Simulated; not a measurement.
# (GaAs)3(CdS)1 [001] superlattice, started as zinc blende: from the cell to its phonons

Task: relax (GaAs)3(CdS)1 [001] superlattice, started as zinc blende, then find its harmonic phonons.

Main program and level: unnamed code; DFT PBE, scalar-relativistic, plane waves, PAW.

The structure was built from a prototype and need not be the compound's stable phase.

## Step 1: The structure

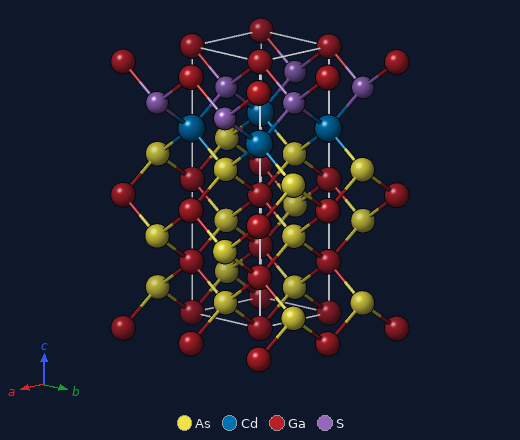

The cell as given, from a free direction (arsenic yellow, cadmium blue, gallium red, sulfur purple). 2×2×1 cells are drawn. Some periodic images of atoms are drawn too.

Coordinates:

```cif
data_structure
_symmetry_space_group_name_H-M 'Pmm2'
_symmetry_Int_Tables_number 25
_cell_length_a 4.0252
_cell_length_b 4.0252
_cell_length_c 11.3850
_cell_angle_alpha 90.000
_cell_angle_beta 90.000
_cell_angle_gamma 90.000
_cell_volume 184.46
loop_
_atom_site_label
_atom_site_type_symbol
_atom_site_symmetry_multiplicity
_atom_site_Wyckoff_symbol
_atom_site_fract_x
_atom_site_fract_y
_atom_site_fract_z
_atom_site_occupancy
As1 As 1 c 0.50000 0.00000 0.12500 1
As2 As 1 b 0.00000 0.50000 0.37500 1
As3 As 1 c 0.50000 0.00000 0.62500 1
Cd1 Cd 1 d 0.50000 0.50000 0.75000 1
Ga1 Ga 1 a 0.00000 0.00000 0.00000 1
Ga2 Ga 1 d 0.50000 0.50000 0.25000 1
Ga3 Ga 1 a 0.00000 0.00000 0.50000 1
S1 S 1 b 0.00000 0.50000 0.87500 1
```

## Step 2: Rough relaxation

A rough relaxation comes first, because large forces or stress need no tight tolerances yet.

input.yaml

```yaml
crystal:
  lattice:
    - [2.84625, 2.84625, 0.0]
    - [-2.84625, 2.84625, 0.0]
    - [0.0, 0.0, 11.385]
  atoms:
    - { symbol: As, position: [0.5, 1.0, 0.125] }
    - { symbol: As, position: [1.0, 0.5, 0.375] }
    - { symbol: As, position: [0.5, 1.0, 0.625] }
    - { symbol: Cd, position: [0.5, 0.5, 0.75] }
    - { symbol: Ga, position: [0.0, 0.0, 0.0] }
    - { symbol: Ga, position: [0.5, 0.5, 0.25] }
    - { symbol: Ga, position: [0.0, 0.0, 0.5] }
    - { symbol: S, position: [1.0, 0.5, 0.875] }
kpoints:
  mp_grid: { grid: [6, 6, 2] }
hamiltonian:
  xc: pbe
scf:
  occupations: { method: gaussian, width: 0.1 }
output:
  forces: true
  stress: true
  eigenvalues: true
relax:
  adjacent_minimum: "off"
  f_tol: 0.05
  max_steps: 80
  cell: { stress_tol: 0.5 }
```

Started as:

```
dft run input.yaml --threads 8 --pin off --max-ram 14336MiB --backend cpu --events-out ev --progress --plain --runs-dir out
```

Numbers of over 12 decimals in the logs are rounded to 6 here.

What it wrote:

```text
The last accepted step is kept in <dir> (removed where the run ends without a failure and the disk answers)
Engine: dft, aarch64-unknown-linux-gnu
Pseudopotentials: kind: paw
Pseudopotential: As, paw, valence charge 15, recommended cutoff 420 eV (normal), As.paw
Pseudopotential: Cd, paw, valence charge 20, recommended cutoff 420 eV (normal), Cd.paw
[...]
- [0, 0, 11.689428]
  atoms:
    - { symbol: As, position: [0.500000, 1.000000, 0.125589] }
    - { symbol: As, position: [1.0, 0.5, 0.369658] }
    - { symbol: As, position: [0.500000, 1.000000, 0.612536] }
    - { symbol: Cd, position: [0.500000, 0.500000, 0.747807] }
    - { symbol: Ga, position: [0, 0, 0.00705082] }
    - { symbol: Ga, position: [0.500000, 0.500000, 0.249419] }
    - { symbol: Ga, position: [0, 0, 0.494096] }
    - { symbol: S, position: [1.0, 0.5, 0.893844] }
[key lines of the parts left out:]
SCF converged after 6 iterations
Free energy (F): -35076.891612 eV
Fermi energy:    7.884114 eV
P = ⅓ Tr σ = -0.0196 GPa (-0.196 kbar)
```

Elapsed: 25 s, on 8 threads of Arm Neoverse V2, shared host; peak memory 0.99 GiB.

Relaxation path:

| step | energy less that of the first step (eV) | largest force component (eV/Å) | pressure (GPa) | volume (Å³) |
| --- | --- | --- | --- | --- |
| 1 | 0.0000 | 1.6751 | 4.12 | 184.46 |
| 2 | -0.3714 | 0.2732 | 0.38 | 194.26 |
| 3 | -0.3844 | 0.1172 | 0.00 | 195.65 |
| 4 | -0.3859 | 0.0275 | -0.02 | 195.79 |
| 5* | -0.3883 | 0.0275 | -0.02 | 195.79 |

Relaxation steps marked * repeat the geometry before them on a plane-wave basis chosen anew for their cell, so energy and pressure can jump there.

Forces are held to the 4 operations that the run works with; a distortion that breaks them can't arise in this run.

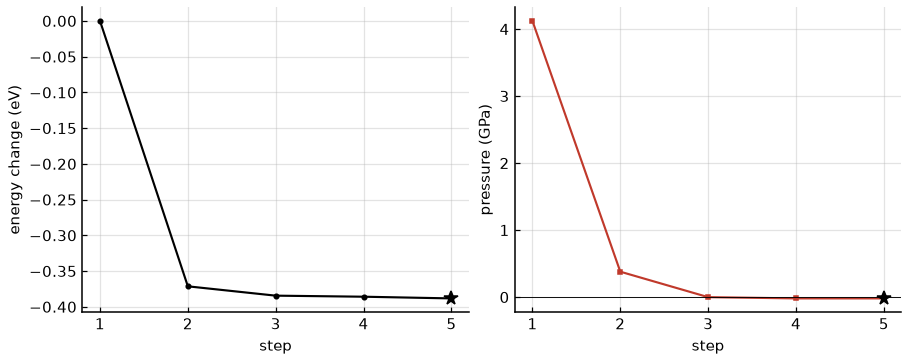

Energy and pressure along the relaxation. Stars mark steps on a basis chosen anew.

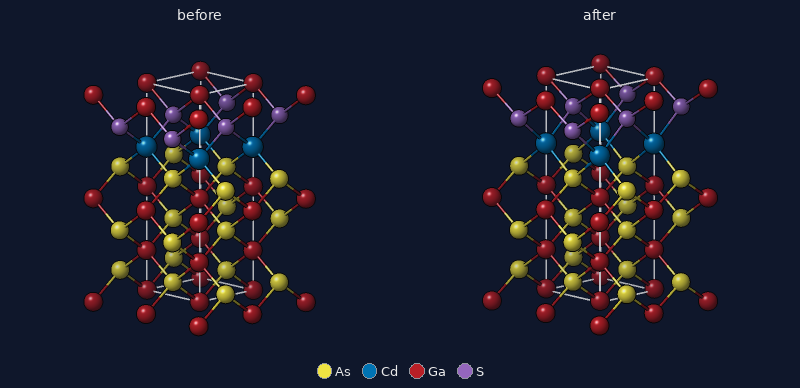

The structure before and after the relaxation, drawn at the same scale.

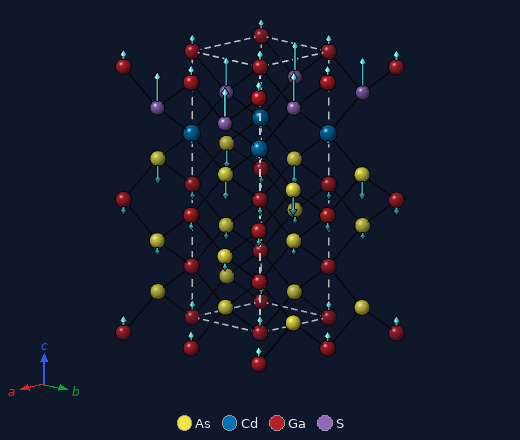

Displacements in the relaxation, exaggerated, measured against the changing cell; the longest in the cell stands for 0.22 Å. 2×2×1 cells are drawn. Some periodic images of atoms are drawn too.

| conventional cell, symmetrised | before | after | change |
| --- | --- | --- | --- |
| a (Å) | 4.025 | 4.078 | +1.3 % |
| b (Å) | 4.025 | 4.108 | +2.0 % |
| c (Å) | 11.385 | 11.689 | +2.7 % |
| volume (Å³/atom) | 23.06 | 24.47 | +6.1 % |

The atoms that moved most (Å, as changes of fractional coordinates times the final cell):

| atom | dx | dy | dz | length |
| --- | --- | --- | --- | --- |
| S8 | 0.000 | 0.000 | 0.220 | 0.220 |
| As3 | 0.000 | 0.000 | -0.146 | 0.146 |
| Ga5 | 0.000 | 0.000 | 0.082 | 0.082 |
| Ga7 | 0.000 | 0.000 | -0.069 | 0.069 |
| As2 | 0.000 | 0.000 | -0.062 | 0.062 |
| Cd4 | 0.000 | 0.000 | -0.026 | 0.026 |
| As1 | 0.000 | 0.000 | 0.007 | 0.007 |
| Ga6 | 0.000 | 0.000 | -0.007 | 0.007 |

Numbers from this step:

- pressure: -0.01956 GPa
- volume per atom: 24.47 Å³
- gap on the k-mesh: 0 eV

In this step the volume went from 23.06 to 24.47 Å³/atom.

## Step 3: Bringing the structure to rest

Harmonic phonons are second derivatives at a point where the forces vanish, and they are wanted at zero stress, so atoms and cell are relaxed first.

input.yaml

```yaml
crystal:
  lattice:
    - [2.8833226001, 2.8833226001, 0.0]
    - [-2.9045654266, 2.9045654266, 0.0]
    - [0.0, 0.0, 11.6894283682]
  atoms:
    - { symbol: As, position: [0.5, 1.0, 0.1255892639] }
    - { symbol: As, position: [1.0, 0.5, 0.3696584728] }
    - { symbol: As, position: [0.5, 1.0, 0.6125363382] }
    - { symbol: Cd, position: [0.5, 0.5, 0.7478066747] }
    - { symbol: Ga, position: [0.0, 0.0, 0.0070508204] }
    - { symbol: Ga, position: [0.5, 0.5, 0.2494192672] }
    - { symbol: Ga, position: [0.0, 0.0, 0.4940956158] }
    - { symbol: S, position: [1.0, 0.5, 0.8938435469] }
kpoints:
  mp_grid: { grid: [10, 10, 4] }
hamiltonian:
  xc: pbe
scf:
  occupations: { method: gaussian, width: 0.1 }
output:
  forces: true
  stress: true
  eigenvalues: true
  write_density: true
  write_potential: true
  elf: true
  volumetric_format: npy
relax:
  adjacent_minimum: "off"
  f_tol: 0.005
  max_steps: 80
  cell: { stress_tol: 0.05 }
```

What it wrote:

```text
[...]
Crystal: 8 atoms, lattice volume = 195.793 Å³
Basis set: ecut = 420 eV, 3831 PW (Γ), exchange–correlation on 60×60×160 points (8 copies of the dense FFT grid, shifted against one another)
Bands: 66, of which v1, the nominal top of the filled ones, is band 55 counted from 1 (54 counted from 0)
Symmetry: 4 space group operations
[...]
k-points: 108 of 400 (time reversal used)
[...]
SCF iter   1: F=—  HF=-35076.910387 eV  |F-HF|=—  |Δ(HF+E_count)|=         —  Δρ=2.23e-3  dr2=4.92e-2  ethr=1.77e-3  ⟨swp⟩=6.0  Hψ=24275  notcnv=0  defer=13
[...]
SCF iter   8: F=-35076.904429 eV  HF=-35076.904429 eV  |F-HF|=2.16e-8  |Δ(HF+E_count)|=   9.44e-8  Δρ=2.69e-6  dr2=1.28e-8  ethr=9.09e-11  ⟨swp⟩=12.4  Hψ=46707  notcnv=0
SCF 1 converged in 8 iterations: F = -35076.904429 eV  dr2 = 1.28e-8
[...]
relax step   1: F+E_penalty+E_count = -35076.90442881 eV  Δ(F+E_penalty+E_count) = +0.000e0 eV  max|allowed force component| = 4.437e-2 eV/Å  Δτ_max = 0.0000 Å  P = -0.057 GPa  Ω = 195.793 Å³  (8 SCF iters, dr2 threshold 1.00e-7 eV, accepted)
Crystal: 8 atoms, lattice volume = 195.640 Å³
[...]
SCF iter   5: F=-35076.904819 eV  HF=-35076.904819 eV  |F-HF|=1.72e-8  |Δ(HF+E_count)|=   1.58e-7  Δρ=3.36e-6  dr2=3.75e-8  ethr=1.12e-10  ⟨swp⟩=5.9  Hψ=44907  notcnv=0
SCF 2 converged in 5 iterations: F = -35076.904819 eV  dr2 = 3.75e-8
relax step   2: F+E_penalty+E_count = -35076.90481925 eV  Δ(F+E_penalty+E_count) = -3.904e-4 eV  max|allowed force component| = 1.181e-2 eV/Å  Δτ_max = 0.0048 Å  P = -0.012 GPa  Ω = 195.640 Å³  energy of the carried Pulay correction = +3.153e-5 eV  (5 SCF iters, dr2 threshold 1.23e-7 eV, accepted)
Crystal: 8 atoms, lattice volume = 195.621 Å³
[...]
SCF iter   5: F=-35076.904846 eV  HF=-35076.904846 eV  |F-HF|=4.93e-9  |Δ(HF+E_count)|=   1.43e-8  Δρ=9.30e-7  dr2=5.37e-9  ethr=7.93e-12  ⟨swp⟩=5.0  Hψ=40459  notcnv=0
SCF 3 converged in 5 iterations: F = -35076.904846 eV  dr2 = 5.37e-9
relax step   3: F+E_penalty+E_count = -35076.90484595 eV  Δ(F+E_penalty+E_count) = -2.671e-5 eV  max|allowed force component| = 1.426e-3 eV/Å  Δτ_max = 0.0014 Å  P = -0.004 GPa  Ω = 195.621 Å³  energy of the carried Pulay correction = +3.561e-5 eV  (5 SCF iters, dr2 threshold 8.72e-9 eV, accepted)
[...]
SCF iter   1: F=—  HF=-35076.904628 eV  |F-HF|=—  |Δ(HF+E_count)|=         —  Δρ=4.84e-5  dr2=1.05e-7  ethr=1.74e-7  ⟨swp⟩=3.0  Hψ=40341  notcnv=0
eigensolver tolerance schedule: the retry pair's looser diagonalisation over-reported the residual by 1822.82 of it (diagonalisation noise at 0.11 of the residual, at the tolerance the schedule requests for it); recorded, not acted on — ethr = c·dr2/N_el stays at c = 1.0e-1
SCF iter   2: F=—  HF=-35076.904812 eV  |F-HF|=—  |Δ(HF+E_count)|=   1.84e-4  Δρ=2.29e-6  dr2=3.25e-8  ethr=9.57e-11  ⟨swp⟩=2.1  Hψ=13092  notcnv=0
[...]
SCF iter   5: F=-35076.904812 eV  HF=-35076.904812 eV  |F-HF|=1.16e-10  |Δ(HF+E_count)|=   1.16e-9  Δρ=1.06e-7  dr2=5.49e-11  ethr=1.00e-12  ⟨swp⟩=4.8  Hψ=35893  notcnv=0
SCF 4 converged in 5 iterations: F = -35076.904812 eV  dr2 = 5.49e-11
relax step   4: F+E_penalty+E_count = -35076.90481185 eV  Δ(F+E_penalty+E_count) = +3.410e-5 eV  max|allowed force component| = 1.428e-3 eV/Å  Δτ_max = 0.0000 Å  P = -0.004 GPa  Ω = 195.621 Å³  stress off target by 6.00e-3 GPa  SCF on the basis re-selected at this cell (its energy is not comparable with the rows above)  (5 SCF iters)
basis re-selected at this cell: Δ(F+E_penalty+E_count) = +3.410e-5 eV, ΔP = +0.000 GPa vs the last step (what re-selecting the basis moved, of the pressure what is left beyond the Pulay correction that the steps carried, after the strain that the cell walked since its last selection, with what the two solves' SCF thresholds leave and, on support functions, any second-order correction that the steps lacked; it is no m [...]
SCF converged after 5 iterations
Free energy (F): -35076.904812 eV
[...]
Internal energy: -35076.899440 eV  (E = F + TS)
E sigma→0 (E₀):  -35076.902126 eV
Entropy (-TS):   -0.005372 eV (-0.671 meV/atom)
Fermi energy:    7.900438 eV
[...]
--- Forces (eV/Å), atoms counted from 1 ---
  atom   1  As    -0.00000000     0.00000000    -0.00131018
  atom   2  As    -0.00000000     0.00000000    -0.00096808
  atom   3  As    -0.00000000     0.00000000     0.00060158
  atom   4  Cd     0.00000000    -0.00000000     0.00070883
  atom   5  Ga     0.00000000    -0.00000000     0.00055398
  atom   6  Ga     0.00000000    -0.00000000     0.00142830
  atom   7  Ga     0.00000000    -0.00000000     0.00034530
  atom   8  S     -0.00000000     0.00000000    -0.00135936
  max |Σ_I F_I| component: 3.79e-7 eV/Å
--- Stress (GPa, compression-positive) ---
       -0.003594      -0.002403       0.000000
       -0.002403      -0.003594      -0.000000
        0.000000      -0.000000      -0.004641
  P = ⅓ Tr σ = -0.0039 GPa (-0.039 kbar)
--- Band table (eV; the first three rows and the last of 108) ---
  k-point 0: bands = [... 51 lower, 6.2404, 6.7939, 7.1529, 7.3493, 7.8534, 8.8716, 8.9871, 9.6235, ... 7 higher]
  k-point 1: bands = [... 51 lower, 6.1793, 6.3101, 7.0527, 7.7850, 7.9412, 8.8881, 8.9710, 9.5786, ... 7 higher]
  k-point 2: bands = [... 51 lower, 6.3730, 6.3810, 6.9151, 7.7137, 8.3444, 8.9131, 8.9915, 9.4271, ... 7 higher]
  k-point 107: bands = [... 51 lower, 4.6799, 4.8233, 4.9429, 5.3842, 9.6446, 9.7324, 10.0097, 10.1859, ... 7 higher]
--- Relaxed structure (3 steps of the walk, 3 accepted, 1 SCFs on fresh bases) ---
[...]
cell:  # Å, volume = 195.6205 Å³
    - [2.878976, 2.878976, 0.0]
    - [-2.907198, 2.907198, 0.0]
    - [0.0, 0.0, 11.686157]
  atoms:
    - { symbol: As, position: [0.5, 1.0, 0.125452] }
    - { symbol: As, position: [1.0, 0.5, 0.369792] }
    - { symbol: As, position: [0.5, 1.0, 0.612680] }
    - { symbol: Cd, position: [0.5, 0.5, 0.747494] }
    - { symbol: Ga, position: [0, 0, 0.00675705] }
    - { symbol: Ga, position: [0.5, 0.5, 0.249272] }
    - { symbol: Ga, position: [0, 0, 0.494406] }
    - { symbol: S, position: [1.0, 0.5, 0.894146] }
```

Wall time 69 s (8 threads); peak memory 1.5 GiB; 9.1 min of CPU time.

Step by step:

| step | energy less that of the first step (eV) | largest force component (eV/Å) | pressure (GPa) | volume (Å³) |
| --- | --- | --- | --- | --- |
| 1 | 0.0000 | 0.0444 | -0.06 | 195.79 |
| 2 | -0.0004 | 0.0118 | -0.01 | 195.64 |
| 3 | -0.0004 | 0.0014 | 0.00 | 195.62 |
| 4* | -0.0004 | 0.0014 | 0.00 | 195.62 |

Relaxation steps marked * repeat the geometry before them on a plane-wave basis chosen anew for their cell, so energy and pressure can jump there.

The run keeps the 4 symmetry operations that it works with, so distortions that break them were not tested.

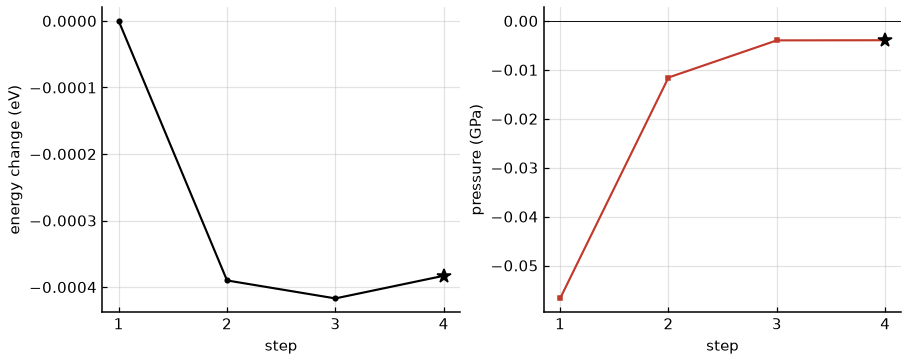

Energy and pressure along the relaxation. Stars mark steps on a basis chosen anew.

| conventional cell, symmetrised | before | after | change |
| --- | --- | --- | --- |
| a (Å) | 4.078 | 4.071 | -0.2 % |
| b (Å) | 4.108 | 4.111 | +0.1 % |
| c (Å) | 11.689 | 11.686 | -0.0 % |
| volume (Å³/atom) | 24.47 | 24.45 | -0.1 % |

This step gave:

- pressure: -0.003943 GPa
- volume per atom: 24.45 Å³

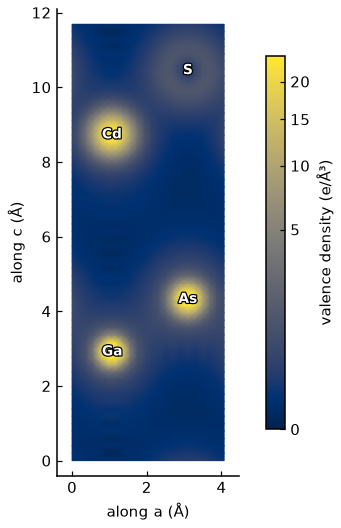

Valence density in the ac plane at fractional y = 0.500, with atoms of As and Cd and Ga and S within 0.2 Å of it. It is the smooth field of the valence electrons, not physical close to the nuclei. The map starts off the cell's origin, so that atoms lie inside it. The colour scale is stretched toward low values.

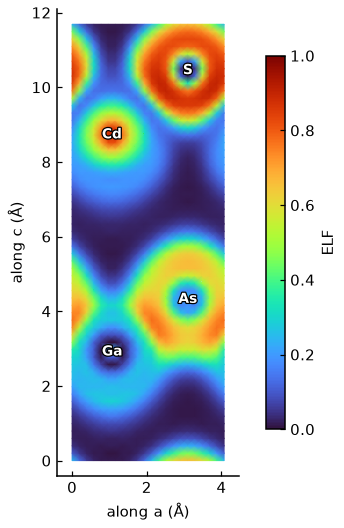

ELF in the ac plane at fractional y = 0.500, with atoms of As and Cd and Ga and S within 0.2 Å of it. It is the smooth field of the valence electrons, not physical close to the nuclei. The map starts off the cell's origin, so that atoms lie inside it.

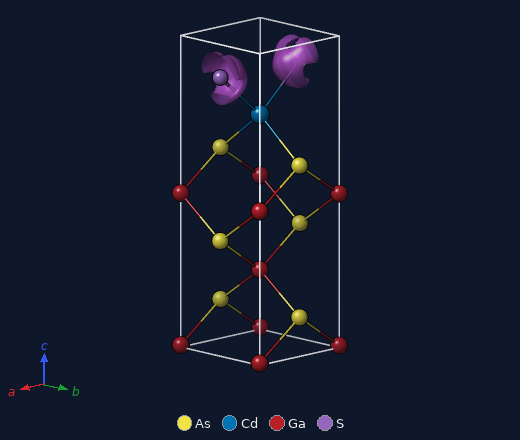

Surface of ELF = 0.83.

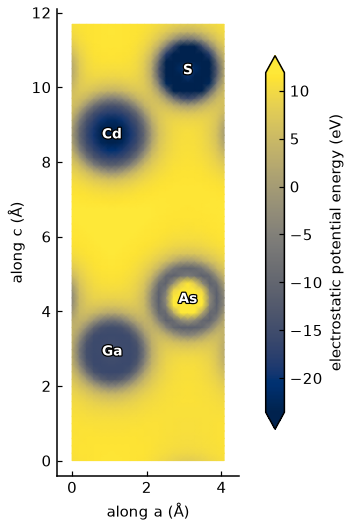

Electrostatic potential energy in the ac plane at fractional y = 0.500, with atoms of As and Cd and Ga and S within 0.2 Å of it. With pseudopotentials it is smooth inside the atoms' cores, unlike the true potential. The map starts off the cell's origin, so that atoms lie inside it.

In this step the volume went from 24.47 to 24.45 Å³/atom.

## Step 4: Tight relaxation

Phonons need a cell at rest on their own settings, so the relaxation is repeated with tight tolerances on forces and stress, using the mesh and the filling of the phonon run that follows.

input.yaml

```yaml
crystal:
  lattice:
    - [2.8789757852, 2.8789757852, 0.0]
    - [-2.9071984495, 2.9071984495, 0.0]
    - [0.0, 0.0, 11.6861572907]
  atoms:
    - { symbol: As, position: [0.5, 1.0, 0.1254523829] }
    - { symbol: As, position: [1.0, 0.5, 0.369792103] }
    - { symbol: As, position: [0.5, 1.0, 0.6126804405] }
    - { symbol: Cd, position: [0.5, 0.5, 0.7474937352] }
    - { symbol: Ga, position: [0.0, 0.0, 0.0067570515] }
    - { symbol: Ga, position: [0.5, 0.5, 0.2492720524] }
    - { symbol: Ga, position: [0.0, 0.0, 0.4944061899] }
    - { symbol: S, position: [1.0, 0.5, 0.8941460446] }
kpoints:
  mp_grid: { grid: [12, 12, 4] }
hamiltonian:
  xc: pbe
scf:
  occupations: { method: methfessel_paxton, width: 0.2 }
output:
  forces: true
  stress: true
  eigenvalues: true
relax:
  adjacent_minimum: "off"
  f_tol: 0.001
  max_steps: 60
  cell: { stress_tol: 0.01 }
```

What it wrote:

```text
[...]
Crystal: 8 atoms, lattice volume = 195.621 Å³
Basis set: ecut = 420 eV, 3831 PW (Γ), exchange–correlation on 60×60×160 points (8 copies of the dense FFT grid, shifted against one another)
Bands: 66, of which v1, the nominal top of the filled ones, is band 55 counted from 1 (54 counted from 0)
Symmetry: 4 space group operations
[...]
- [0, 0, 11.686307]
  atoms:
    - { symbol: As, position: [0.500000, 1.000000, 0.125437] }
    - { symbol: As, position: [1.000000, 0.500000, 0.369796] }
    - { symbol: As, position: [0.500000, 1.000000, 0.612679] }
    - { symbol: Cd, position: [0.500000, 0.500000, 0.747450] }
    - { symbol: Ga, position: [0, 0, 0.00677617] }
    - { symbol: Ga, position: [0.500000, 0.500000, 0.249300] }
    - { symbol: Ga, position: [0, 0, 0.494440] }
    - { symbol: S, position: [1.000000, 0.500000, 0.894120] }
[key lines of the parts left out:]
SCF converged after 7 iterations
Free energy (F): -35076.904213 eV
Fermi energy:    7.910985 eV
P = ⅓ Tr σ = 0.0002 GPa (0.002 kbar)
```

The job ended after 90 s (8 threads; peak memory 1.8 GiB; 12 min of CPU time).

Little changed from the start: no atom moved by 0.005 Å and no cell edge by 0.1 %.

This step gave:

- pressure: 2.44e-4 GPa

The largest force component left is 0.26 meV/Å and the pressure is 0.000 GPa, within the tolerances set. The cell now holds 24.45 Å³/atom.

[end of part 1 of 2]

[Logs are printed without paths, hosts, clocks, repeated set-up lines and the standing remarks that a program may print on its own settings, such as how far it seeks lower states.]

[Hosts, paths, dates, database ids (printed as entryN), source tags and the programs' standing remarks are cut or masked in the printed files.]
